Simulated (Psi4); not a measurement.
# Geometry relaxation, with input and output: SiF₅ (charge −1) (part 1 of 3)

SiF₅, charge −1, SMILES F[Si-](F)(F)(F)F, computed with PBE/cc-pVDZ, RKS (Psi4 1.11).

The run did not end well. The geometry comes from this level: PBE0-D4/def2-TZVPD.

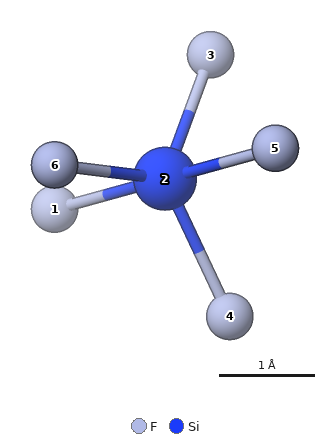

**Figure 1.** The input geometry (ball-and-stick view, seen at a tilt; atoms are numbered from 1 in the order of the input). Bond lengths as drawn: F–Si 1.63 to 1.67 Å.

### Input (input.inp)
```
memory 1.6 GB

molecule system {
  -1 1
  F     -0.716900    -1.106000     1.023500
  Si     0.000000     0.000000     0.000000
  F     -1.466700     0.583500    -0.396400
  F      0.651500    -1.218400    -0.860200
  F      0.716500     1.105800    -1.024000
  F      0.815500     0.635100     1.257000
  symmetry c1
}

set {
  basis                cc-pVDZ
  puream               true
  scf_type             pk
  dft_radial_points    25
  dft_spherical_points 50
  g_convergence        gau_tight
  geom_maxiter         50
}

E, wfn = opt("pbe", return_wfn=True)
print_variables()
```

Machine: 1 thread of Intel Xeon (Sapphire Rapids), 16 GiB of memory available, shared host.

Launched with:
```bash
psi4 -n 1 input.inp input.out
```

### What the program printed
```
Psi4 1.11 release

gradient() will perform analytic gradient computation.

   => Loading Basis Set <=

    Name: CC-PVDZ
    Role: ORBITAL
    Keyword: BASIS

         ---------------------------------------------------------
                                   SCF
                              RKS Reference
                        1 Threads,   1525 MiB Core
         ---------------------------------------------------------

  ==> Geometry <==

    Molecular point group: c1
    Full point group: C1

    Geometry (in Angstrom), charge = -1, multiplicity = 1:

       Center              X                  Y                   Z               Mass
    ------------   -----------------  -----------------  -----------------  -----------------
         F           -0.716884550243    -1.106000000000     1.023515449757    18.998403162730
         SI           0.000015449757     0.000000000000     0.000015449757    27.976926534650
         F           -1.466684550243     0.583500000000    -0.396384550243    18.998403162730
         F            0.651515449757    -1.218400000000    -0.860184550243    18.998403162730
         F            0.716515449757     1.105800000000    -1.023984550243    18.998403162730
         F            0.815515449757     0.635100000000     1.257015449757    18.998403162730

  Running in c1 symmetry.

  Rotational constants: A =      0.11167  B =      0.09300  C =      0.09297 [cm^-1]
  Rotational constants: A =   3347.67523  B =   2788.00933  C =   2787.25708 [MHz]
  Nuclear repulsion =  371.609766715428236

  Charge       = -1
  Multiplicity = 1
  Electrons    = 60
  Nalpha       = 30
  Nbeta        = 30

  ==> Algorithm <==

  SCF Algorithm Type is PK.
  DIIS enabled.
  MOM disabled.
  Fractional occupation disabled.
  Guess Type is SAD.
  Energy threshold   = 1.00e-08
  Density threshold  = 1.00e-08
  Integral threshold = 1.00e-12

  ==> Primary Basis <==

  Basis Set: CC-PVDZ
    Blend: CC-PVDZ
    Number of shells: 38
    Number of basis functions: 88
    Number of Cartesian functions: 94
    Spherical Harmonics?: true
    Max angular momentum: 2

  ==> DFT Potential <==

   => LibXC <=

    Version 7.1.2

   => Composite Functional: PBE <=

    PBE GGA Exchange-Correlation Functional

    Deriv               =              1
    GGA                 =           TRUE
    Meta                =          FALSE

    Exchange Hybrid     =          FALSE
    MP2 Hybrid          =          FALSE

   => Exchange Functionals <=

    1.0000     XC_GGA_X_PBE

   => Correlation Functionals <=

    1.0000     XC_GGA_C_PBE

   => LibXC Density Thresholds  <==

    XC_GGA_C_PBE:  1.00E-12
    XC_GGA_X_PBE:  1.00E-15

   => Molecular Quadrature <=

    Radial Scheme          =       TREUTLER
    Pruning Scheme         =           NONE
    Nuclear Scheme         =       TREUTLER

    Blocking Scheme        =         OCTREE
    BS radius alpha        =              1
    Pruning alpha          =              1
    Radial Points          =             25
    Spherical Points       =             50
    Total Points           =           7316
    Total Blocks           =             81
    Max Points             =            250
    Max Functions          =             88
    Weights Tolerance      =       1.00E-15

  ==> Integral Setup <==

  Using in-core PK algorithm.
   Calculation information:
      Number of atoms:                   6
      Number of AO shells:              38
      Number of primitives:            160
      Number of atomic orbitals:        94
      Number of basis functions:        88

      Integral cutoff                 1.00e-12
      Number of threads:                 1

  Performing in-core PK
  Using 15338972 doubles for integral storage.
  We computed 246079 shell quartets total.
  Whereas there are 274911 unique shell quartets.

  ==> DiskJK: Disk-Based J/K Matrices <==

    J tasked:                  Yes
    K tasked:                   No
    wK tasked:                  No
    Memory [MiB]:             1128
    Schwarz Cutoff:          1E-12

  Cached 100.0% of DFT collocation blocks in 0.016 [GiB].

  Minimum eigenvalue in the overlap matrix is 2.9215458684E-02.
  Reciprocal condition number of the overlap matrix is 9.3197078753E-03.
    Using symmetric orthogonalization.

  ==> Pre-Iterations <==

  SCF Guess: Superposition of Atomic Densities via on-the-fly atomic UHF (no occupation information).

   -------------------------
    Irrep   Nso     Nmo
   -------------------------
     A         88      88
   -------------------------
    Total      88      88
   -------------------------

  ==> Iterations <==

                        Total Energy        Delta E     RMS |[F,P]|

   @RKS iter SAD:  -787.78393633974497   -7.87784e+02   0.00000e+00
   @RKS iter   1:  -788.21666117256052   -4.32725e-01   9.65312e-03 ADIIS/DIIS
   @RKS iter   2:  -787.91289862415488    3.03763e-01   1.48977e-02 ADIIS/DIIS
   @RKS iter   3:  -788.43294011519572   -5.20041e-01   8.19758e-04 ADIIS/DIIS
   @RKS iter   4:  -788.43508032281477   -2.14021e-03   1.27347e-04 ADIIS/DIIS
   @RKS iter   5:  -788.43507548594607    4.83687e-06   1.32607e-04 ADIIS/DIIS
   @RKS iter   6:  -788.43511862024195   -4.31343e-05   8.32535e-06 DIIS
   @RKS iter   7:  -788.43511881960364   -1.99362e-07   1.44657e-06 DIIS
   @RKS iter   8:  -788.43511882278153   -3.17789e-09   8.77753e-07 DIIS
   @RKS iter   9:  -788.43511882466828   -1.88675e-09   1.82144e-08 DIIS
   @RKS iter  10:  -788.43511882466873   -4.54747e-13   7.66623e-10 DIIS
  Energy and wave function converged.

  ==> Post-Iterations <==

   Electrons on quadrature grid:
      Ntotal   =   60.0148488395 ; deviation = 1.485e-02

    Orbital Energies [Eh]
    ---------------------

    Doubly Occupied:

       1A    -65.339311     2A    -24.037502     3A    -24.034892
       4A    -24.034704     5A    -24.002400     6A    -24.002393
       7A     -4.944962     8A     -3.357592     9A     -3.357486
      10A     -3.355022    11A     -0.885970    12A     -0.853647
      13A     -0.853061    14A     -0.819250    15A     -0.803025
      16A     -0.293218    17A     -0.220226    18A     -0.219091
      19A     -0.209230    20A     -0.163748    21A     -0.163532
      22A     -0.156049    23A     -0.155616    24A     -0.131614
      25A     -0.125791    26A     -0.106742    27A     -0.091944
      28A     -0.091786    29A     -0.072164    30A     -0.072014

    Virtual:

      31A      0.261532    32A      0.320413    33A      0.321790
      34A      0.380909    35A      0.494683    36A      0.510593
      37A      0.511531    38A      0.607705    39A      0.680368
      40A      0.683013    41A      0.874199    42A      0.874310
      43A      0.943793    44A      1.266621    45A      1.269861
      46A      1.307165    47A      1.307374    48A      1.322858
      49A      1.326040    50A      1.369737    51A      1.413065
      52A      1.437612    53A      1.442166    54A      1.532685
      55A      1.534347    56A      1.563715    57A      1.567857
      58A      1.697732    59A      2.348599    60A      2.356608
      61A      2.362646    62A      2.377851    63A      2.511511
      64A      3.614512    65A      3.640378    66A      3.644615
      67A      3.656760    68A      3.667068    69A      3.668739
      70A      3.672525    71A      3.679570    72A      3.679775
      73A      3.680562    74A      3.685592    75A      3.687190
      76A      3.691852    77A      3.693348    78A      3.710353
      79A      3.719112    80A      3.800234    81A      3.820649
      82A      3.895789    83A      3.963299    84A      3.970964
      85A      3.972432    86A      4.118052    87A      4.121471
      88A      4.135238

    Final Occupation by Irrep:
              A
    DOCC [    30 ]
    NA   [    30 ]
    NB   [    30 ]

  @RKS Final Energy:  -788.43511882466873

   => Energetics <=

    Nuclear Repulsion Energy =            371.6097667154282362
    One-Electron Energy =               -1854.0873527415453736
    Two-Electron Energy =                 767.2657453947749673
    DFT Exchange-Correlation Energy =     -73.2232781933267205
    Empirical Dispersion Energy =           0.0000000000000000
    VV10 Nonlocal Energy =                  0.0000000000000000
    Total Energy =                       -788.4351188246687343

Computation Completed

Properties will be evaluated at   0.000000,   0.000000,   0.000000 [a0]

Properties computed using the SCF density matrix

 Multipole Moments:

 ------------------------------------------------------------------------------------
     Multipole            Electronic (a.u.)      Nuclear  (a.u.)        Total (a.u.)
 ------------------------------------------------------------------------------------

 L = 1.  Multiply by 2.5417464519 to convert [e a0] to [Debye]
 Dipole X            :         -0.0050399            0.0000218           -0.0050181
 Dipole Y            :         -0.0052549           -0.0000000           -0.0052549
 Dipole Z            :         -0.0091931            0.0000218           -0.0091713
 Magnitude           :                                                    0.0117008

 ------------------------------------------------------------------------------------

	total time  =          4 seconds =       0.07 minutes

         ------------------------------------------------------------
                                   SCF GRAD
         ------------------------------------------------------------

  ==> Geometry <==

    Molecular point group: c1
    Full point group: C1

    Geometry (in Angstrom), charge = -1, multiplicity = 1:

       Center              X                  Y                   Z               Mass
    ------------   -----------------  -----------------  -----------------  -----------------
         F           -0.716884550243    -1.106000000000     1.023515449757    18.998403162730
         SI           0.000015449757     0.000000000000     0.000015449757    27.976926534650
         F           -1.466684550243     0.583500000000    -0.396384550243    18.998403162730
         F            0.651515449757    -1.218400000000    -0.860184550243    18.998403162730
         F            0.716515449757     1.105800000000    -1.023984550243    18.998403162730
         F            0.815515449757     0.635100000000     1.257015449757    18.998403162730

  Nuclear repulsion =  371.609766715428236

  ==> Basis Set <==

  Basis Set: CC-PVDZ
    Blend: CC-PVDZ
    Number of shells: 38
    Number of basis functions: 88
    Number of Cartesian functions: 94
    Spherical Harmonics?: true
    Max angular momentum: 2

  ==> DirectJKGrad: Integral-Direct SCF Gradients <==

    Gradient:                    1
    J tasked:                  Yes
    K tasked:                   No
    wK tasked:                  No
    Integrals threads:           1
    Schwarz Cutoff:          1E-12

   => Molecular Quadrature <=

    Radial Scheme          =       TREUTLER
    Pruning Scheme         =           NONE
    Nuclear Scheme         =       TREUTLER

    Blocking Scheme        =         OCTREE
    BS radius alpha        =              1
    Pruning alpha          =              1
    Radial Points          =             25
    Spherical Points       =             50
    Total Points           =           7316
    Total Blocks           =             81
    Max Points             =            250
    Max Functions          =             88
    Weights Tolerance      =       1.00E-15

  -Total Gradient:
     Atom            X                  Y                   Z
    ------   -----------------  -----------------  -----------------
       1        0.016771860510     0.025880614495    -0.023964451376
       2       -0.001376068069    -0.001140400753    -0.002192907170
       3        0.029185606523    -0.017979884701     0.001029214376
       4       -0.019122191280     0.023591669744     0.012064317439
       5       -0.016747543450    -0.025920441340     0.023938154104
       6       -0.020156047789    -0.016467126470    -0.031903257269

	total time  =         15 seconds =       0.25 minutes

    			-----------------------------------------

    			 OPTKING 3.0: for geometry optimizations

    			        with contributions from

    			-----------------------------------------

	                            ===> Fragment 1 <==

	 Z (Atomic Numbers)          Masses                          Geom
	       9.000000            18.998403         -1.35471546 -2.09003709  1.93416389
	      14.000000            27.976927          0.00002920  0.00000000  0.00002920
	       9.000000            18.998403         -2.77163211  1.10265519 -0.74905824
	       9.000000            18.998403          1.23118577 -2.30244231 -1.62551322
	       9.000000            18.998403          1.35401796  2.08965915 -1.93505036
	       9.000000            18.998403          1.54110085  1.20016506  2.37541494

	 - Coordinate -           - BOHR/RAD -       - ANG/DEG -
	 R(1,2)           =         3.153485           1.668752
	 R(2,3)           =         3.075563           1.627518
	 R(2,4)           =         3.075610           1.627543
	 R(2,5)           =         3.153489           1.668755
	 R(2,6)           =         3.075346           1.627403
	 B(1,2,3)         =         1.570645          89.991333
	 B(1,2,4)         =         1.570769          89.998410
	 L(1,2,5)         =         3.141191         179.976968
	 l(1,2,5)         =         3.141593         180.000000
	 B(1,2,6)         =         1.570985          90.010824
	 B(3,2,4)         =         2.094866         120.027002
	 B(3,2,5)         =         1.570702          89.994571
	 B(3,2,6)         =         2.094166         119.986861
	 B(4,2,5)         =         1.570672          89.992873
	 B(4,2,6)         =         2.094153         119.986137
	 B(5,2,6)         =         1.571006          90.011998
```

The Psi4 run behind this (6 atoms in its input) was stopped at its time limit after 4 min of wall time on one thread of Intel Xeon Platinum 8488C (Sapphire Rapids). The machine was shared with other jobs, which can slow a run.
